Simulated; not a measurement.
# (ZnSe)3(MgS)1 [001] superlattice, started as zinc blende: phonons and vibrational spectra, part 2 of 3

Task: relax (ZnSe)3(MgS)1 [001] superlattice, started as zinc blende, then find its harmonic phonons.

DFT PBE, scalar-relativistic, plane waves, PAW.

So far. Step 4 (Tight relaxation): The largest force component left is 0.38 meV/Å and the pressure is 0.000 GPa, within the tolerances set. The cell now holds 23.46 Å³/atom. The relaxed cell has a, b, c = 4.040, 4.054, 11.457 Å (conventional setting).

The structure was built from a prototype and need not be the compound's stable phase.

### Step 5. Linear response at the zone centre

The zone centre is the only wavevector solved here; it holds the modes that light can see, as far as symmetry allows. The response to a homogeneous field gives the Born charges and the dielectric tensor, and its change with displacement the Raman tensors.

The input, input.yaml:

```yaml
crystal:
  lattice:
    - [2.8667440235, 2.8667440235, 0.0]
    - [-2.8566371743, 2.8566371743, 0.0]
    - [0.0, 0.0, 11.4568949959]
  atoms:
    - { symbol: Mg, position: [0.5, 0.5, 0.7605261696] }
    - { symbol: S, position: [0.0, 0.5, 0.8836130865] }
    - { symbol: Se, position: [0.5, 1.0, 0.1212651727] }
    - { symbol: Se, position: [0.0, 0.5, 0.3715375942] }
    - { symbol: Se, position: [0.5, 1.0, 0.622095918] }
    - { symbol: Zn, position: [0.0, 0.0, -0.003368416] }
    - { symbol: Zn, position: [0.5, 0.5, 0.2468361396] }
    - { symbol: Zn, position: [0.0, 0.0, 0.4974943354] }
kpoints:
  mp_grid: { grid: [8, 8, 2] }
hamiltonian:
  xc: pbe
scf:
  occupations: { method: fixed }
output:
  eigenvalues: true
phonons:
  method: dfpt
  dielectric: true
  rigid_motions: translations
  raman: true
```

Run with:

```
> dft run input.yaml --threads 8 --pin off --max-ram 14336MiB --backend cpu --events-out ev --progress --plain --runs-dir out
```

Numbers of over 12 decimals in the logs are rounded to 6 here.

The log of the run:

```text
[...]
Crystal: 8 atoms, lattice volume = 187.647 Å³
Basis set: ecut = 420 eV, 3679 PW (Γ), exchange–correlation on 60×60×160 points (8 copies of the dense FFT grid, shifted against one another)
Bands: 60, of which v1, the nominal top of the filled ones, is band 50 counted from 1 (49 counted from 0)
Symmetry: 4 space group operations
k-points: 68 of 128 (irreducible under 1 space group operation, time reversal used)
[...]
SCF iter   1: F=—  HF=-29197.181495 eV  |F-HF|=—  |Δ(HF+E_count)|=         —  Δρ=7.83e-4  dr2=2.18e-3  ethr=1.77e-3  ⟨swp⟩=5.0  Hψ=13786  notcnv=0  defer=493
[...]
SCF iter  12: F=-29197.180520 eV  HF=-29197.180520 eV  |F-HF|=3.64e-11  |Δ(HF+E_count)|=  1.96e-10  Δρ=1.27e-7  dr2=4.92e-11  ethr=1.00e-12  ⟨swp⟩=13.5  Hψ=24972  notcnv=0
SCF 1 converged in 12 iterations: F = -29197.180520 eV  dr2 = 4.92e-11
[...]
DFPT response loops at Γ: preconditioner auto → Resta (q_TF=auto, 2.457 Å⁻¹)  ε∞=6.3 (no band partly filled); β = 1.00, the filter's whole step (`scf.mixing.beta` (0.50) is not read by the response loops at its default; to damp them type it under 1.00, their step now; it binds the ground state too); Broyden in place of MSR1
── the response to a field inside a basis, on 14×14×6 k-points: an SCF that follows is theirs, and a resumed run solves both again ──
Bands: 51, of which v1, the nominal top of the filled ones, is band 50 counted from 1 (49 counted from 0)
k-points: 147
[...]
Eigensolver: Dense (147 Hₖ)
SCF iter   1: F=—  HF=-29196.921017 eV  |F-HF|=—  |Δ(HF+E_count)|=         —  Δρ=5.49e-4  dr2=2.39e-4  ethr=1.00e-1
[...]
SCF iter  11: F=-29196.921120 eV  HF=-29196.921120 eV  |F-HF|=1.46e-11  |Δ(HF+E_count)|=  4.00e-11  Δρ=7.42e-8  dr2=1.11e-11  ethr=1.00e-12
SCF 1 converged in 11 iterations: F = -29196.921120 eV  dr2 = 1.11e-11
[...]
WARN: field response: the Raman tensors and χ⁽²⁾ stand inside a basis, whose 14×14×6 points do not settle the susceptibility there: take them as unconverged, whatever they are read to err by, and compare with a denser kpoints.mp_grid
WARN: field response: inside a basis, on 14×14×6 points, no mesh in reach settles it: take ε∞, Z* and everything formed from them with what they may err, as stated (eps_inf_uncertainty, zstar_uncertainty_e), and compare with field_mesh: kpoints on a denser kpoints.mp_grid
WARN: field response: ε∞ stands inside a basis, on 14×14×6 points; the force constants stand on the 8×8×2 k-mesh, whose period is 9.19 times the interband length at k = (0.0000, 0.0000, 0.0000), direct gap 1.510 eV, under 14: take them and everything formed from them as unconverged, and compare with a denser kpoints.mp_grid
SCF converged after 12 iterations
Free energy (F): -29197.180520 eV
[...]
Internal energy: -29197.180520 eV  (E = F + TS)
E sigma→0 (E₀):  -29197.180520 eV
Fermi energy:    5.615961 eV
[...]
--- Band table (eV; the first three rows and the last of 68) ---
  k-point 0: bands = [... 46 lower, 4.7140, 5.5092, 5.5823, 5.6160, 7.1257, 8.7434, 9.3055, 9.5197, ... 6 higher]
  k-point 1: bands = [... 46 lower, 4.9653, 4.9979, 5.4479, 5.4736, 8.2105, 8.4602, 9.0305, 9.2000, ... 6 higher]
  k-point 2: bands = [... 46 lower, 4.7451, 4.9121, 5.3502, 5.5491, 7.8370, 9.0162, 9.4575, 9.6401, ... 6 higher]
  k-point 67: bands = [... 46 lower, 3.4531, 3.4977, 3.5150, 3.6050, 9.2477, 9.4445, 9.7683, 9.8410, ... 6 higher]
--- Phonons (Γ-DFPT): 16 representative perturbations + reference, on 68 of 128 k-points (Σ response iterations 64) ---
  k mesh reduced under 1 symmetry operation, with k and −k counted as one. Each operation leaves every solved perturbation unchanged. A smaller set is not considered because the run solves the response to a homogeneous field
  ASR residual: 8.959e-5 → 0.000e0 eV/Å²; symmetrization residual: 4.784e-5 eV/Å²
  ASR residual per site (eV/Å²): 4.67e-5 8.96e-5 2.98e-5 1.88e-5 3.86e-5 4.23e-5 7.88e-5 3.28e-5
  Γ frequencies (cm⁻¹): 0.00 0.00 0.00 55.48 59.17 64.61 64.86 75.44 96.41 108.19 127.53 190.43 191.22 194.18 196.11 196.85 199.00 206.81 211.93 241.27 252.44 273.15 325.77 339.90
  ε∞ (high-frequency dielectric tensor):
        6.360013     0.048237     0.000000
        0.048237     6.360013     0.000000
        0.000000     0.000000     6.132759
  ε⁰ (static dielectric tensor: ions relaxed, cell fixed):
        9.742140    -0.081422    -0.000000
       -0.081422     9.742140    -0.000000
       -0.000000    -0.000000     9.360227
  ε⁰ − ε∞ (ionic part):
        3.382127    -0.129658    -0.000000
       -0.129658     3.382127    -0.000000
       -0.000000    -0.000000     3.227468
  softest optical mode at Γ: 55.48 cm⁻¹; the repairs (sum rule, projections) moved no ω² at Γ by more than (3.70 cm⁻¹)²
  Born effective charges Z* (e; rows j = field, columns β = displacement):
    site 0:
         1.79832   -0.02000    0.00000
        -0.02000    1.79832    0.00000
         0.00000   -0.00000    2.51862
    site 1:
        -2.18782    0.24603   -0.00000
         0.24603   -2.18782    0.00000
        -0.00000    0.00000   -2.34851
    site 2:
        -2.00309   -0.02838    0.00000
        -0.02838   -2.00309    0.00000
         0.00000   -0.00000   -1.81035
    site 3:
        -2.05073    0.00338    0.00000
         0.00338   -2.05073    0.00000
         0.00000   -0.00000   -1.77982
    site 4:
        -1.94748   -0.23986   -0.00000
        -0.23986   -1.94748    0.00000
         0.00000   -0.00000   -2.19341
    site 5:
         2.17367    0.04185    0.00000
         0.04185    2.17367   -0.00000
        -0.00000   -0.00000    1.93705
    site 6:
         2.08814    0.02000    0.00000
         0.02000    2.08814    0.00000
         0.00000   -0.00000    1.79541
    site 7:
         2.12899   -0.02302    0.00000
        -0.02302    2.12899    0.00000
         0.00000   -0.00000    1.88101
  Z* charge neutrality: 3.147e-2 e pre-enforcement
  solved inside a basis spanned on kpoints, on 14×14×6 k-points transformed towards the longest dipole, which do not settle them: ε∞ is read to err by 6.4e-2, Z* by 6.0e-2 e (field_mesh: kpoints solves on kpoints); Z* is corrected for what the basis lacks
  Raman tensors (in the event stream and the table raman_tensors.tsv): an entry may err by 5.3e-1 Å², one of the second-order susceptibility by 3.1e0 pm/V (basis, points and sum rule); their sum over the sites missed zero by 7.108e-3 Å² ahead of its enforcement
  optical modes at Γ without the LO–TO term, one row a degenerate level:
      ω (cm⁻¹)  modes    IR ((D/Å)²/amu)  static Raman (Å⁴/amu)  depolarisation
         55.48      1             0.0067                 0.9583           0.750
         59.17      1             0.0042                 0.4525           0.750
         64.61      1             0.0012                 0.0061           0.750
         64.86      1             0.0104                 0.0362           0.750
         75.44      1             0.0266                 0.9690           0.750
         96.41      1             0.0462                 2.0921           0.750
        108.19      1             0.0093                 7.1650           0.036
        127.53      1             0.0057                 0.9524           0.706
        190.43      1             2.5117                 5.2563           0.084
        191.22      1             3.4241                 1.5814           0.750
        194.18      1             4.7373                 0.0545           0.750
        196.11      1             1.9553                 0.1778           0.750
        196.85      1             4.0224                 0.0997           0.750
        199.00      1             1.0226                 0.1684           0.750
        206.81      1             4.8439                 0.1948           0.264
        211.93      1             1.2295                 2.5971           0.466
        241.27      1             2.2136                 1.1659           0.750
        252.44      1             0.0442                41.2244           0.035
        273.15      1             6.4246                 9.4631           0.750
        325.77      1             5.8853                 1.9836           0.750
        339.90      1             8.3446                37.0609           0.145
  optical modes at Γ + LO–TO along q̂ = [1.0000, 0.0000, 0.0000]:
      ω (cm⁻¹)  modes    IR ((D/Å)²/amu)  static Raman (Å⁴/amu)  depolarisation
         55.51      1             0.0048                 1.0538           0.750
         59.19      1             0.0028                 0.5031           0.750
         64.61      1             0.0010                 0.0094           0.750
         64.90      1             0.0070                 0.0690           0.750
         75.54      1             0.0185                 0.8161           0.750
         96.54      1             0.0319                 1.7871           0.750
        108.19      1             0.0093                 7.1650           0.036
        127.53      1             0.0057                 0.9524           0.706
        190.43      1             2.5117                 5.2563           0.084
        192.04      1             2.7694                 1.7641           0.750
        195.21      1             1.0286                 0.2064           0.750
        196.39      1             3.4057                 0.1881           0.750
        198.73      1             0.2734                 0.0859           0.750
        206.81      1             4.8439                 0.1948           0.264
        211.93      1             1.2295                 2.5971           0.466
        217.29      1             3.6831                 7.9411           0.750
        245.73      1             1.5247                 4.7113           0.750
        252.44      1             0.0442                41.2244           0.035
        285.70      1             8.9068                37.3190           0.750
[...]
optical modes at Γ + LO–TO along q̂ = [0.0000, 1.0000, 0.0000]:
      ω (cm⁻¹)  modes    IR ((D/Å)²/amu)  static Raman (Å⁴/amu)  depolarisation
[...]
optical modes at Γ + LO–TO along q̂ = [0.0000, 0.0000, 1.0000]:
      ω (cm⁻¹)  modes    IR ((D/Å)²/amu)  static Raman (Å⁴/amu)  depolarisation
[...]
194.12      1             0.1995                 4.8946           0.080
        194.18      1             4.7373                 0.0545           0.750
        196.11      1             1.9553                 0.1778           0.750
        196.85      1             4.0224                 0.0997           0.750
        199.00      1             1.0226                 0.1684           0.750
        210.80      1             0.0409                 0.9145           0.273
        233.39      1             4.9184                35.1590           0.703
        241.27      1             2.2136                 1.1659           0.750
        252.72      1             0.1282                41.7609           0.010
        273.15      1             6.4246                 9.4631           0.750
        325.77      1             5.8853                 1.9836           0.750
        366.36      1            11.6968                42.2817           0.221
```

Elapsed: 28 min, on 8 threads of Arm Neoverse V2, shared host; peak memory 5.9 GiB; 3.5 h of CPU time.

Numbers from this step:

```
sum-rule residual before enforcement                    : 8.96e-5 eV/Å²
miss of the charge sum rule                             : 0.03147 e
estimated error of the dielectric tensor                : 0.06448
estimated error of the Born charges                     : 0.05991 e
point group                                             : mm2
highest optical mode at the zone centre (no LO-TO term) : 339.9 cm⁻¹
lowest optical zone-centre mode                         : 55.48 cm⁻¹
mean high-frequency dielectric constant                 : 6.284
largest Born charge (third of the trace)                : -2.241 e
mean static dielectric constant                         : 9.615
top of the zone-centre spectrum with the field          : 366.4 cm⁻¹
```

Without the LO-TO term. Patterns of degenerate modes are one choice out of their space. The modes at Γ (shares of kinetic energy by element, %):

```
mode  frequency (cm⁻¹)  symmetry  Mg %  S %  Se %  Zn %
   1               0.0  acoustic     5    7    48    40
   2               0.0  acoustic     5    7    48    40
   3               0.0  acoustic     5    7    48    40
   4              55.5        B2     1    2    43    53
   5              59.2        B1     0    4    36    59
   6              64.6        B2     2    2    39    58
   7              64.9        B1     9    5    43    43
   8              75.4        B1    10    6    38    47
   9              96.4        B2    41   40     7    12
  10             108.2        A1     1    2    53    45
  11             127.5        A1     9   13    43    36
  12             190.4        A1     0    1    53    46
  13             191.2        B2     0    1    51    48
  14             194.2        B1     0    0    53    47
  15             196.1        B1     0    1    55    44
  16             196.8        B2     0    0    53    47
  17             199.0        B2     0    0    58    41
  18             206.8        A1     0    9    47    43
  19             211.9        A1     6    3    33    58
  20             241.3        B1     4   71     6    19
  21             252.4        A1    13   39    19    29
  22             273.1        B1    72    6    21     1
  23             325.8        B2    51   49     0     0
  24             339.9        A1    67   27     4     2
```

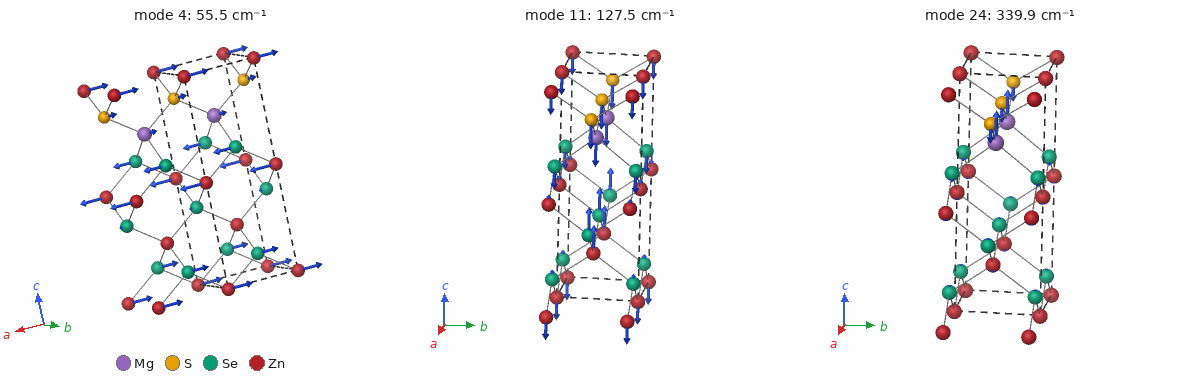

Displacement patterns of modes 4, 11 and 24 at Γ; arrows are exaggerated. 2×1×1 cells are drawn. Some periodic images of atoms are drawn too.

High-frequency dielectric tensor, which the program warns is not settled by the k meshes in reach. Tensor:

```csv
,x,y,z
x,6.36,0.048,0
y,0.048,6.36,0
z,0,0,6.133
```

Static dielectric tensor, which the program warns is not settled by the k meshes in reach. Tensor:

```
        x       y     z
x   9.742  -0.081     0
y  -0.081   9.742     0
z       0       0  9.36
```

Optical modes at the zone centre, without and with the macroscopic field of the longitudinal modes; each column is sorted by frequency, so a row need not hold one and the same mode. Modes with and without the field, by row:

```
rank among optical modes  no field (cm⁻¹)  q along (1, 0, 0) (cm⁻¹)  q along (0, 0, 1) (cm⁻¹)
                       1             55.5                      55.5                      55.5
                       2             59.2                      59.2                      59.2
                       3             64.6                      64.6                      64.6
                       4             64.9                      64.9                      64.9
                       5             75.4                      75.5                      75.4
                       6             96.4                      96.5                      96.4
                       7            108.2                     108.2                     108.2
                       8            127.5                     127.5                     127.5
                       9            190.4                     190.4                     191.2
                      10            191.2                       192                     194.1
                      11            194.2                     195.2                     194.2
                      12            196.1                     196.4                     196.1
                      13            196.8                     198.7                     196.8
                      14              199                     206.8                       199
                      15            206.8                     211.9                     210.8
                      16            211.9                     217.3                     233.4
                      17            241.3                     245.7                     241.3
                      18            252.4                     252.4                     252.7
                      19            273.1                     285.7                     273.1
                      20            325.8                     338.1                     325.8
                      21            339.9                     339.9                     366.4
```

Born charge (rows field, columns displacement) (e), principal values of the symmetric part by kind of site:

| atom | atoms with these values | low | middle | high | mean |
| --- | --- | --- | --- | --- | --- |
| Mg1 | 1 | 1.78 | 1.82 | 2.52 | 2.04 |
| S2 | 1 | -2.43 | -2.35 | -1.94 | -2.24 |
| Se3 | 1 | -2.03 | -1.97 | -1.81 | -1.94 |
| Se4 | 1 | -2.05 | -2.05 | -1.78 | -1.96 |
| Se5 | 1 | -2.19 | -2.19 | -1.71 | -2.03 |
| Zn6 | 1 | 1.94 | 2.13 | 2.22 | 2.09 |
| Zn7 | 1 | 1.80 | 2.07 | 2.11 | 1.99 |
| Zn8 | 1 | 1.88 | 2.11 | 2.15 | 2.05 |

In full for Se5:

```
-1.95 -0.24  0.00
-0.24 -1.95  0.00
 0.00  0.00 -2.19
```

Transverse modes. Infrared lines, with heights relative to the strongest:

| position (cm⁻¹) | lines merged | relative intensity |
| --- | --- | --- |
| 56 | 1 | 0.1 |
| 59 | 1 | 0.1 |
| 65 | 2 | 0.1 |
| 75 | 1 | 0.3 |
| 96 | 1 | 0.6 |
| 108 | 1 | 0.1 |
| 128 | 1 | 0.1 |
| 190 | 1 | 30 |
| 191 | 1 | 41 |
| 194 | 1 | 57 |
| 196 | 1 | 23 |
| 197 | 1 | 48 |
| 199 | 1 | 12 |
| 207 | 1 | 58 |
| 212 | 1 | 15 |
| 241 | 1 | 27 |
| 252 | 1 | 0.5 |
| 273 | 1 | 77 |
| 326 | 1 | 71 |
| 340 | 1 | 100 |

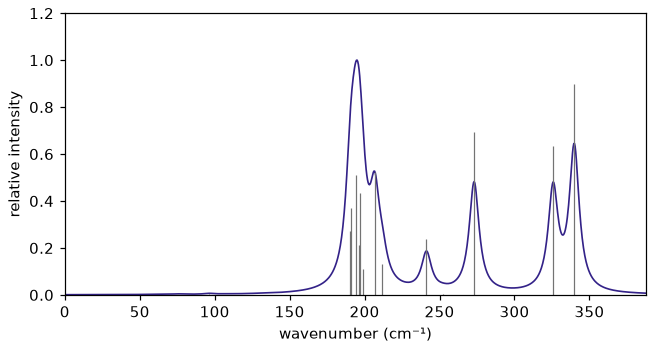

The infrared spectrum, broadened with Lorentzians of width 8 cm⁻¹; bars mark the lines.

(Continued in part 3 of 3.)

[Logs are printed without paths, hosts, clocks, repeated set-up lines and the standing remarks that a program may print on its own settings, such as how far it seeks lower states.]

[Hosts, paths, dates, database ids (printed as entryN), source tags and the programs' standing remarks are cut or masked in the printed files.]
